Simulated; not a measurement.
# Dielectric response of BaF2 (111) films, part 2 of 5

Aim: the electronic and static ε of fluorite BaF2 (111) from films of several thicknesses in a field.

Plane-wave DFT, PBE, built-in PAW (set soft_1); PAW set soft_1 (the session's first sound run).

So far. Step 2 (Relaxing the slab, 6 atoms, units 2): The gap is 6.15 eV, with the valence edge 7.31 eV and the conduction edge 1.16 eV under the upper vacuum level.

### 3. Atoms held, 6 atoms, units 2, field 0.05 V/Å

A sawtooth potential applies the field, turning back in the middle of the vacuum. With the dipole correction the typed value is the field outside the slab. The induced dipole is small, so the SCF threshold is tight.

input.yaml reads:

```yaml
crystal:
  lattice:
    - [4.3840620409, 0.0, 0.0]
    - [-2.1920310205, 3.7967090992, 0.0]
    - [0.0, 0.0, 23.3693575035]
  atoms:
    - { symbol: F, position: [0.6666666667, 0.3333333333, 0.387504197] }
    - { symbol: Ba, position: [0.3333333333, 0.6666666667, 0.4232476283] }
    - { symbol: F, position: [0.0, 0.0, 0.4638723125] }
    - { symbol: F, position: [0.3333333333, 0.6666666667, 0.5361276816] }
    - { symbol: Ba, position: [0.0, 0.0, 0.5767523772] }
    - { symbol: F, position: [0.6666666667, 0.3333333333, 0.6124958034] }
kpoints:
  mp_grid: { grid: [6, 6, 1] }
hamiltonian:
  xc: pbe
  pseudopotentials: { kind: paw, paw: { folder: soft_1 } }
scf:
  occupations: { method: fixed }
  convergence: { dr2_threshold: 1.0e-10 }
efield:
  axis: 3
  dipole_correction: true
  ramp_position: 0.97
  ramp_width: 0.06
  amplitude: 0.05
output:
  write_potential: true
  write_density: true
  volumetric_format: npy
```

Started as:

```bash
$ dft run input.yaml --threads 4 --pin off --max-ram 8192MiB --backend cpu --events-out ev --progress --plain --runs-dir out
```

Numbers of over 12 decimals in the logs are rounded to 6 here.

The program printed:

```text
[...]
Crystal: 6 atoms, lattice volume = 388.983 Å³
Basis set: ecut = 420 eV, 7693 PW (Γ)
Bands: 30, of which v1, the nominal top of the filled ones, is band 24 counted from 1 (23 counted from 0)
Symmetry: 6 space group operations
k-points: 7 of 36 (time reversal used)
[...]
SCF iter   1: F=—  HF=-15148.980855 eV  |F-HF|=—  |Δ(HF+E_count)|=         —  Δρ=5.72e-2  dr2=1.40e1  ethr=3.10e-3  p=0.035 e·Å  D=1.62e-2 V/Å  ΔV_dip=-0.38 eV  dr2_dipole=2.40e-4  V_vac-E_F(+/−)=13.97/13.28 eV  ⟨swp⟩=5.4  Hψ=902  notcnv=0  defer=23
[...]
SCF iter  12: F=-15144.603406 eV  HF=-15144.603406 eV  |F-HF|=3.27e-11  |Δ(HF+E_count)|=  2.15e-10  Δρ=1.51e-7  dr2=2.97e-11  ethr=1.00e-12  p=0.019 e·Å  D=9.06e-3 V/Å  ΔV_dip=-0.21 eV  dr2_dipole=1.24e-16  V_vac-E_F(+/−)=7.70/6.85 eV  ⟨swp⟩=17.3  Hψ=1004  notcnv=0
SCF 1 converged in 12 iterations: F = -15144.603406 eV  dr2 = 2.97e-11
[...]
SCF converged after 12 iterations
[...]
Free energy (F): -15144.603406 eV
[...]
Internal energy: -15144.603406 eV  (E = F + TS)
E sigma→0 (E₀):  -15144.603406 eV
Fermi energy:    -4.029376 eV
Dipole field:    D = 0.009063 V/Å  (p = 0.019482 e·Å, saw-weighted, corrected)
Work function:   not extracted (applied field tilts the vacuum); planar V_es + V_field profile in the machine report
[...]
--- Band table (eV; the first three rows and the last of 7) ---
  k-point 0: bands = [... 20 lower, -4.1792, -4.1792, -4.0957, -4.0957, 2.0612, 2.4549, 3.2200, 3.9539, ... 2 higher]
  k-point 1: bands = [... 20 lower, -4.2163, -4.1528, -4.0875, -4.0604, 2.4029, 2.7309, 3.5234, 3.9672, ... 2 higher]
  k-point 2: bands = [... 20 lower, -4.2491, -4.1498, -4.1158, -4.0584, 3.1444, 3.3574, 3.6576, 4.3006, ... 2 higher]
  k-point 6: bands = [... 20 lower, -4.2521, -4.1711, -4.1383, -4.1312, 3.6864, 3.8104, 3.9274, 4.3708, ... 2 higher]
```

It took 3.3 s on 4 threads of Arm Neoverse V1, shared host; peak memory 0.59 GiB.

Numbers from this step:

| Property | Result |
| --- | --- |
| gap on the k-mesh | 6.091 eV |
| dipole along the normal | 0.01948 e·Å |

The dipole is 0.0195 e·Å, and the gap on the mesh 6.091 eV.

### 4. Single point, 6 atoms, units 2, field -0.05 V/Å

Edit input.yaml of step 3 so:

```diff
@@ -25,3 +25,3 @@
   ramp_width: 0.06
-  amplitude: 0.05
+  amplitude: -0.05
 output:
```

The program printed:

```text
[...]
Crystal: 6 atoms, lattice volume = 388.983 Å³
Basis set: ecut = 420 eV, 7693 PW (Γ)
Bands: 30, of which v1, the nominal top of the filled ones, is band 24 counted from 1 (23 counted from 0)
Symmetry: 6 space group operations
k-points: 7 of 36 (time reversal used)
[...]
k-point 0: bands = [... 20 lower, -4.1792, -4.1792, -4.0957, -4.0957, 2.0612, 2.4549, 3.2200, 3.9539, ... 2 higher]
  k-point 1: bands = [... 20 lower, -4.2163, -4.1528, -4.0875, -4.0604, 2.4029, 2.7309, 3.5234, 3.9672, ... 2 higher]
  k-point 2: bands = [... 20 lower, -4.2491, -4.1498, -4.1158, -4.0584, 3.1443, 3.3575, 3.6576, 4.3006, ... 2 higher]
  k-point 6: bands = [... 20 lower, -4.2521, -4.1711, -4.1383, -4.1312, 3.6864, 3.8104, 3.9274, 4.3708, ... 2 higher]
[key lines of the parts left out:]
SCF converged after 12 iterations
Free energy (F): -15144.603406 eV
Fermi energy:    -4.029375 eV
Dipole field:    D = -0.009063 V/Å  (p = -0.019482 e·Å, saw-weighted, corrected)
```

Wall time 3.3 s (4 threads); peak memory 0.58 GiB; 12 s of CPU time.

The dipole is -0.0195 e·Å, and the gap on the mesh 6.091 eV.

### 5. Response with the atoms held, 6 atoms, units 2

This step: plane-wave DFT, PBE, built-in PAW (set soft_1); response to a field along the normal, atoms held; PAW set soft_1.

The two fields give this film's response with the atoms held: the electronic part.

Numbers from this step:

| Item | Value |
| --- | --- |
| equivalent conductor thickness p/(ε₀AE) | 4.236 Å |
| distance between the outer atoms | 5.258 Å |
| thickness | 7.159 Å |

Local field over the applied field, running mean. From the potentials at -0.05 and 0.05 V/Å; running mean over 3.58 Å, taken twice. Local field over applied field against z:

| z (Å) | local field over applied field |
| --- | --- |
| 6 | 0.951 |
| 8 | 0.721 |
| 10 | 0.473 |
| 12 | 0.415 |
| 14 | 0.532 |
| 16 | 0.811 |
| 18 | 0.981 |

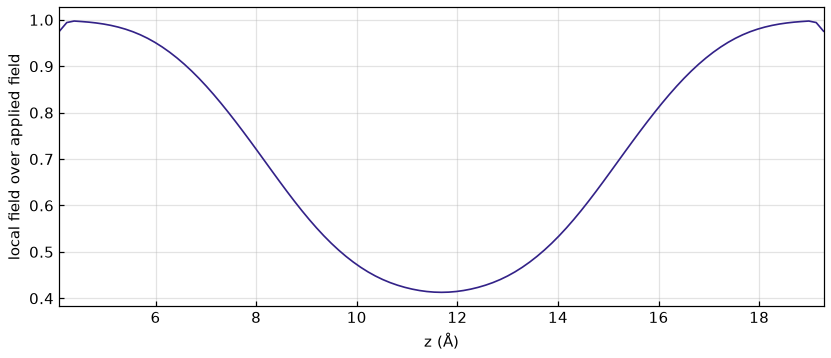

Local field over applied field, plotted against z.

The induced electron density oscillates, so the rows of the table below give means over windows of 1 Å about each position, cut where the curve ends. Its maxima inside the range that stand out by 2 % of the span (Å: e/Å³ per V/Å): 8.5: 0.00264, 9.1: 0.00238, 10.1: 6.5e-5, 12.7: 0.00229, 13.6: 7.8e-5, 14.5: -0.00204. Its minima: 8.9: 0.00204, 9.8: -7.8e-5, 10.7: -0.00229, 13.3: -6.4e-5, 14.3: -0.00238, 14.9: -0.00264.

Electrons, planar mean, per unit field. The induced electron density by z; means over each step:

| z (Å) | induced electron density (e/Å³ per V/Å) |
| --- | --- |
| 5 | 2.9e-6 |
| 6 | 3.4e-5 |
| 7 | 3.1e-4 |
| 8 | 0.00169 |
| 9 | 0.00193 |
| 10 | -2.0e-4 |
| 11 | -0.00117 |
| 12 | 4.5e-4 |
| 13 | 9.2e-4 |
| 14 | -0.00108 |
| 15 | -0.00217 |
| 16 | -6.3e-4 |
| 17 | -7.8e-5 |
| 18 | -7.3e-6 |
| 19 | -7.1e-7 |

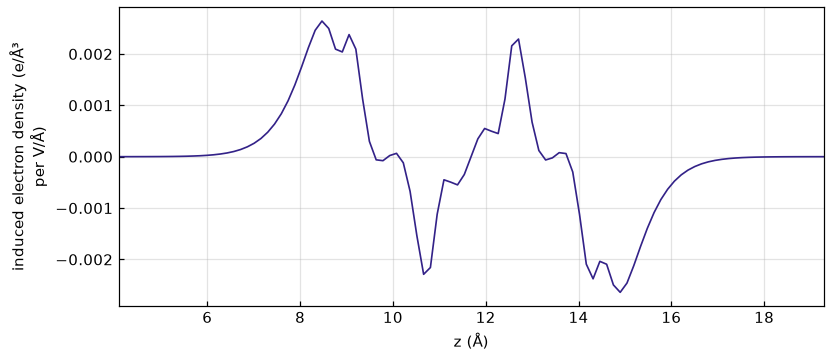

Induced electron density, plotted against z.

By hand: between -0.05 and 0.05 V/Å the dipole changes by 0.03896 e·Å, a slope of 0.3896 e·Å²/V. A perfect conductor of thickness t has p = ε₀AEt, so t = 180.95 × 0.3896 / 16.645 = 4.24 Å (e/ε₀ = 180.95 V·Å, A in Å²).

The induced dipole is that of a conductor 4.24 Å thick.

### 6. Field on, atoms free, 6 atoms, field 0.05 V/Å

This step: plane-wave DFT, PBE, built-in PAW (set soft_1); PAW set soft_1.

Now the atoms may follow the field. A weak field makes forces of meV/Å to tens of meV/Å, so the force tolerance is set well below the usual one.

Edit input.yaml of step 4 so:

```diff
@@ -25,3 +25,6 @@
   ramp_width: 0.06
-  amplitude: -0.05
+  amplitude: 0.05
+relax:
+  f_tol: 0.0006
+  max_steps: 70
 output:
```

The program printed:

```text
[...]
Crystal: 6 atoms, lattice volume = 388.983 Å³
Basis set: ecut = 420 eV, 7693 PW (Γ), exchange–correlation on 60×60×320 points (8 copies of the dense FFT grid, shifted against one another)
Bands: 30, of which v1, the nominal top of the filled ones, is band 24 counted from 1 (23 counted from 0)
Symmetry: 6 space group operations
k-points: 7 of 36 (time reversal used)
[...]
SCF iter   1: F=—  HF=-15148.980472 eV  |F-HF|=—  |Δ(HF+E_count)|=         —  Δρ=5.72e-2  dr2=1.40e1  ethr=3.10e-3  p=0.035 e·Å  D=1.62e-2 V/Å  ΔV_dip=-0.38 eV  dr2_dipole=2.40e-4  V_vac-E_F(+/−)=13.97/13.28 eV  ⟨swp⟩=5.4  Hψ=902  notcnv=0  defer=23
[...]
SCF iter  12: F=-15144.603435 eV  HF=-15144.603435 eV  |F-HF|=5.46e-12  |Δ(HF+E_count)|=  2.69e-10  Δρ=1.51e-7  dr2=2.98e-11  ethr=1.00e-12  p=0.019 e·Å  D=9.06e-3 V/Å  ΔV_dip=-0.21 eV  dr2_dipole=2.31e-16  V_vac-E_F(+/−)=7.70/6.85 eV  ⟨swp⟩=6.6  Hψ=1062  notcnv=0
SCF 1 converged in 12 iterations: F = -15144.603435 eV  dr2 = 2.98e-11
[...]
relax step   1: F+E_penalty+E_count = -15144.60343465 eV  Δ(F+E_penalty+E_count) = +0.000e0 eV  max|allowed force component| = 5.160e-2 eV/Å  Δτ_max = 0.0000 Å  (12 SCF iters, accepted)
[...]
SCF iter   9: F=-15144.599646 eV  HF=-15144.599646 eV  |F-HF|=6.73e-11  |Δ(HF+E_count)|=  3.15e-10  Δρ=1.71e-7  dr2=2.86e-11  ethr=1.00e-12  p=0.078 e·Å  D=3.63e-2 V/Å  ΔV_dip=-0.85 eV  dr2_dipole=7.88e-15  V_vac-E_F(+/−)=7.31/7.09 eV  ⟨swp⟩=6.0  Hψ=1036  notcnv=0
SCF 2 converged in 9 iterations: F = -15144.599646 eV  dr2 = 2.86e-11
relax step   2: F+E_penalty+E_count = -15144.59964607 eV  Δ(F+E_penalty+E_count) = +3.789e-3 eV  max|allowed force component| = 1.848e-1 eV/Å  Δτ_max = 0.0210 Å  (9 SCF iters, rejected (line search))
SCF iter   1: F=—  HF=-15144.605961 eV  |F-HF|=—  |Δ(HF+E_count)|=         —  Δρ=4.85e-4  dr2=4.42e-3  ethr=9.29e-5  p=0.078 e·Å  D=3.63e-2 V/Å  ΔV_dip=-0.85 eV  dr2_dipole=2.00e-3  V_vac-E_F(+/−)=7.33/7.11 eV  ⟨swp⟩=3.9  Hψ=459  notcnv=0  defer=27
[...]
SCF iter   9: F=-15144.603754 eV  HF=-15144.603754 eV  |F-HF|=1.46e-11  |Δ(HF+E_count)|=  2.20e-10  Δρ=1.19e-7  dr2=1.69e-11  ethr=1.00e-12  p=0.032 e·Å  D=1.50e-2 V/Å  ΔV_dip=-0.35 eV  dr2_dipole=5.34e-13  V_vac-E_F(+/−)=7.65/6.93 eV  ⟨swp⟩=6.0  Hψ=1036  notcnv=0
SCF 3 converged in 9 iterations: F = -15144.603754 eV  dr2 = 1.69e-11
relax step   3: F+E_penalty+E_count = -15144.60375426 eV  Δ(F+E_penalty+E_count) = -3.196e-4 eV  max|allowed force component| = 4.655e-4 eV/Å  Δτ_max = 0.0048 Å  (9 SCF iters, accepted)
SCF iter   1: F=—  HF=-15144.603754 eV  |F-HF|=—  |Δ(HF+E_count)|=         —  Δρ=5.60e-6  dr2=2.77e-7  ethr=8.19e-9  p=0.032 e·Å  D=1.50e-2 V/Å  ΔV_dip=-0.35 eV  dr2_dipole=1.35e-10  V_vac-E_F(+/−)=7.65/6.93 eV  ⟨swp⟩=2.3  Hψ=407  notcnv=0  defer=16
[...]
SCF iter   5: F=-15144.603754 eV  HF=-15144.603754 eV  |F-HF|=2.55e-11  |Δ(HF+E_count)|=  5.09e-11  Δρ=1.19e-7  dr2=2.89e-11  ethr=1.00e-12  p=0.032 e·Å  D=1.50e-2 V/Å  ΔV_dip=-0.35 eV  dr2_dipole=7.10e-16  V_vac-E_F(+/−)=7.65/6.93 eV  ⟨swp⟩=6.0  Hψ=1032  notcnv=0
SCF 4 converged in 5 iterations: F = -15144.603754 eV  dr2 = 2.89e-11
relax step   4: F+E_penalty+E_count = -15144.60375436 eV  Δ(F+E_penalty+E_count) = -9.432e-8 eV  max|allowed force component| = 1.475e-4 eV/Å  Δτ_max = 0.0002 Å  (5 SCF iters, accepted)
NSCF: frozen V_eff on 7 k-points
the band table was solved once a step of the walk had ended and its energy, with any forces and stress, was formed, with the checks that follow a solve (1430 applications of the Hamiltonian). They found nothing against the state; the energy, forces and stress were not computed again (output.eigenvalues in the input reference)
[...]
SCF converged after 5 iterations
[...]
Free energy (F): -15144.603754 eV
[...]
Internal energy: -15144.603754 eV  (E = F + TS)
E sigma→0 (E₀):  -15144.603754 eV
Fermi energy:    -4.047028 eV
Dipole field:    D = 0.015011 V/Å  (p = 0.032268 e·Å, saw-weighted, corrected)
Work function:   not extracted (applied field tilts the vacuum); planar V_es + V_field profile in the machine report
[...]
--- Forces (eV/Å), atoms counted from 1 ---
  atom   1  F      0.00000000     0.00000000    -0.00002595
  atom   2  Ba     0.00000000    -0.00000000    -0.00009743
  atom   3  F      0.00000000     0.00000000    -0.00014757
  atom   4  F     -0.00000000     0.00000000     0.00013898
  atom   5  Ba     0.00000000     0.00000000     0.00009841
  atom   6  F     -0.00000000    -0.00000000     0.00003322
  max |Σ_I F_I| component: 3.33e-7 eV/Å
--- Band table (eV; the first three rows and the last of 7) ---
  k-point 0: bands = [... 20 lower, -4.1494, -4.1494, -4.1252, -4.1252, 2.0879, 2.4321, 3.2793, 3.9626, ... 2 higher]
  k-point 1: bands = [... 20 lower, -4.2019, -4.1423, -4.1018, -4.0771, 2.4390, 2.6976, 3.5848, 3.9746, ... 2 higher]
  k-point 2: bands = [... 20 lower, -4.2337, -4.1379, -4.1315, -4.0795, 3.1955, 3.3118, 3.6577, 4.3207, ... 2 higher]
  k-point 6: bands = [... 20 lower, -4.2308, -4.1725, -4.1628, -4.1607, 3.6876, 3.8627, 3.8788, 4.4167, ... 2 higher]
--- Relaxed structure (4 steps of the walk, 3 accepted, 0 SCFs on fresh bases) ---
  F+E_penalty+E_count = -15144.60375436 eV   max|allowed force component| = 1.475e-4 eV/Å
  atoms:
    - { symbol: F, position: [0.666667, 0.333333, 0.387321] }
    - { symbol: Ba, position: [0.333333, 0.666667, 0.423433] }
    - { symbol: F, position: [0, 0, 0.463880] }
    - { symbol: F, position: [0.333333, 0.666667, 0.536131] }
    - { symbol: Ba, position: [0, 0, 0.576936] }
    - { symbol: F, position: [0.666667, 0.333333, 0.612299] }
```

Elapsed: 8 s, on 4 threads; peak memory 0.6 GiB; 30 s of CPU time.

Hardly anything moved in the relaxation; the energy changed by under 0.2 meV an atom.

Numbers from this step:

```
gap on the k-mesh       : 6.135 eV
dipole along the normal : 0.03227 e·Å
```

The relaxation took 4 steps and lowered the energy by 3.2e-4 eV; the largest force on the free atoms ends at 1.5e-4 eV/Å.

The dipole is 0.0323 e·Å, and the gap on the mesh 6.135 eV.

### 7. Relaxing in the field, 6 atoms, field -0.05 V/Å

The opposite sign, again from the field-free geometry; the difference of the two cancels what relaxes without a field.

Edit input.yaml of step 6 so:

```diff
@@ -25,3 +25,3 @@
   ramp_width: 0.06
-  amplitude: 0.05
+  amplitude: -0.05
 relax:
```

The program printed:

```text
[...]
Crystal: 6 atoms, lattice volume = 388.983 Å³
Basis set: ecut = 420 eV, 7693 PW (Γ), exchange–correlation on 60×60×320 points (8 copies of the dense FFT grid, shifted against one another)
Bands: 30, of which v1, the nominal top of the filled ones, is band 24 counted from 1 (23 counted from 0)
Symmetry: 6 space group operations
k-points: 7 of 36 (time reversal used)
[...]
F+E_penalty+E_count = -15144.60375436 eV   max|allowed force component| = 1.472e-4 eV/Å
  atoms:
    - { symbol: F, position: [0.666667, 0.333333, 0.387701] }
    - { symbol: Ba, position: [0.333333, 0.666667, 0.423064] }
    - { symbol: F, position: [0, 0, 0.463869] }
    - { symbol: F, position: [0.333333, 0.666667, 0.536120] }
    - { symbol: Ba, position: [0, 0, 0.576567] }
    - { symbol: F, position: [0.666667, 0.333333, 0.612679] }
[key lines of the parts left out:]
SCF converged after 5 iterations
Free energy (F): -15144.603754 eV
Fermi energy:    -4.047028 eV
Dipole field:    D = -0.015011 V/Å  (p = -0.032268 e·Å, saw-weighted, corrected)
```

It took 8 s on 4 threads; peak memory 0.6 GiB; 30 s of CPU time.

Hardly anything moved in the relaxation; the energy changed by under 0.2 meV an atom.

The relaxation took 4 steps and lowered the energy by 3.2e-4 eV; the largest force on the free atoms ends at 1.5e-4 eV/Å.

The dipole is -0.0323 e·Å, and the gap on the mesh 6.135 eV.

### 8. Response with the atoms relaxed, 6 atoms, units 2

This step: plane-wave DFT, PBE, built-in PAW (set soft_1); response to a field along the normal, atoms relaxed; PAW set soft_1.

The two relaxed runs give the static response.

This step gave:

* equivalent conductor thickness p/(ε₀AE): 7.016 Å

Local field over the applied field, running mean. From the potentials at -0.05 and 0.05 V/Å; running mean over 3.58 Å, taken twice. Table of local field over applied field by z:

| z (Å) | local field over applied field |
| --- | --- |
| 5 | 0.976 |
| 6 | 0.957 |
| 7 | 0.774 |
| 8 | 0.505 |
| 9 | 0.309 |
| 10 | 0.0796 |
| 11 | 0.0689 |
| 12 | 0.0882 |
| 13 | 0.0558 |
| 14 | 0.210 |
| 15 | 0.419 |
| 16 | 0.670 |
| 17 | 0.921 |
| 18 | 0.958 |
| 19 | 0.996 |

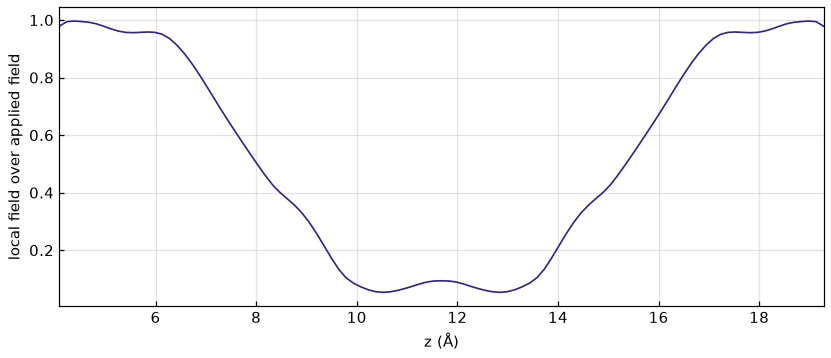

Local field over applied field against z.

The induced dipole is that of a conductor 7.02 Å thick.

### 9. Relaxation, 9 atoms, units 3

This step: plane-wave DFT, PBE, built-in PAW (set soft_1); PAW set soft_1.

System of this step: BaF2 (111), 3 units. The cell holds 9 atoms: 6 F and 3 Ba. Its edges and angles: a = 4.384 Å, b = 4.384 Å, c = 26.949 Å, α = 90.0°, β = 90.0°, γ = 120.0°. It derives from BaF2 (fluorite BaF2). Vacuum lies along c.

The next thickness, treated alike, so that differences show the interior and the faces cancel.

input.yaml reads:

```yaml
crystal:
  lattice:
    - [4.38406204, 0.0, 0.0]
    - [-2.19203102, 3.7967091, 0.0]
    - [0.0, 0.0, 26.9489291724]
  atoms:
    - { symbol: F, position: [0.66666667, 0.33333333, 0.3339650322] }
    - { symbol: Ba, position: [0.33333333, 0.66666667, 0.3671720258] }
    - { symbol: F, position: [0.0, 0.0, 0.4003790193] }
    - { symbol: F, position: [0.33333333, 0.66666667, 0.4667930064] }
    - { symbol: Ba, position: [0.0, 0.0, 0.5] }
    - { symbol: F, position: [0.66666667, 0.33333333, 0.5332069936] }
    - { symbol: F, position: [0.0, 0.0, 0.5996209807] }
    - { symbol: Ba, position: [0.66666667, 0.33333333, 0.6328279742] }
    - { symbol: F, position: [0.33333333, 0.66666667, 0.6660349678] }
kpoints:
  mp_grid: { grid: [6, 6, 1] }
hamiltonian:
  xc: pbe
  pseudopotentials: { kind: paw, paw: { folder: soft_1 } }
scf:
  occupations: { method: fixed }
  convergence: { dr2_threshold: 1.0e-09 }
efield:
  axis: 3
  dipole_correction: true
  ramp_position: 0.97
  ramp_width: 0.06
relax:
  f_tol: 0.003
  max_steps: 100
output:
  eigenvalues: true
  write_potential: true
  write_density: true
  volumetric_format: npy
  elf: true
```

The program printed:

```text
[...]
Crystal: 9 atoms, lattice volume = 448.565 Å³
Basis set: ecut = 420 eV, 8797 PW (Γ), exchange–correlation on 60×60×384 points (8 copies of the dense FFT grid, shifted against one another)
Bands: 45, of which v1, the nominal top of the filled ones, is band 36 counted from 1 (35 counted from 0)
Symmetry: 6 space group operations
[...]
- { symbol: Ba, position: [0.333333, 0.666667, 0.366000] }
    - { symbol: F, position: [0, 0, 0.400488] }
    - { symbol: F, position: [0.333333, 0.666667, 0.465316] }
    - { symbol: Ba, position: [0, 0, 0.500000] }
    - { symbol: F, position: [0.666667, 0.333333, 0.534684] }
    - { symbol: F, position: [0, 0, 0.599512] }
    - { symbol: Ba, position: [0.666667, 0.333333, 0.634000] }
    - { symbol: F, position: [0.333333, 0.666667, 0.665058] }
[key lines of the parts left out:]
SCF converged after 6 iterations
Free energy (F): -22717.169766 eV
Fermi energy:    -3.087441 eV
Dipole field:    D = 0.000000 V/Å  (p = 0.000000 e·Å, saw-weighted, corrected)
Work function:   Φ+ = 7.3435 eV   Φ− = 7.3435 eV
```

It took 27 s on 4 threads; peak memory 0.81 GiB.

Relaxation path:

```csv
step,energy less that of the first step (eV),largest force component (eV/Å)
1,0.0000,0.2563
2,0.2128,1.1126
3,-0.0156,0.0265
4,-0.0159,0.0074
5,-0.0159,0.0031
6,-0.0159,0.0002
```

Relaxation step 2 was tried and not accepted.

The run keeps the 6 symmetry operations that it works with, so distortions that break them were not tested.

The atoms that moved most (Å):

| atom | dx | dy | dz | length |
| --- | --- | --- | --- | --- |
| F4 | 0.000 | 0.000 | -0.040 | 0.040 |
| F6 | 0.000 | 0.000 | 0.040 | 0.040 |
| Ba8 | 0.000 | 0.000 | 0.032 | 0.032 |
| Ba2 | 0.000 | 0.000 | -0.032 | 0.032 |
| F1 | 0.000 | 0.000 | 0.026 | 0.026 |
| F9 | 0.000 | 0.000 | -0.026 | 0.026 |

The relaxation took 6 steps and lowered the energy by 0.016 eV; the largest force on the free atoms ends at 1.9e-4 eV/Å.

The gap is 6.22 eV, with the valence edge 7.34 eV and the conduction edge 1.13 eV under the upper vacuum level.

(Continued in part 3 of 5.)

[Logs are printed without paths, hosts, clocks, repeated set-up lines and the standing remarks that a program may print on its own settings, such as how far it seeks lower states.]

[Hosts, paths, dates, database ids (printed as entryN), source tags and the programs' standing remarks are cut or masked in the printed files.]

[Maps of the electrostatic potential energy from the program leave out the sawtooth potential of an applied field or a dipole correction, so their vacuum need not be flat; planar profiles and work functions include it.]
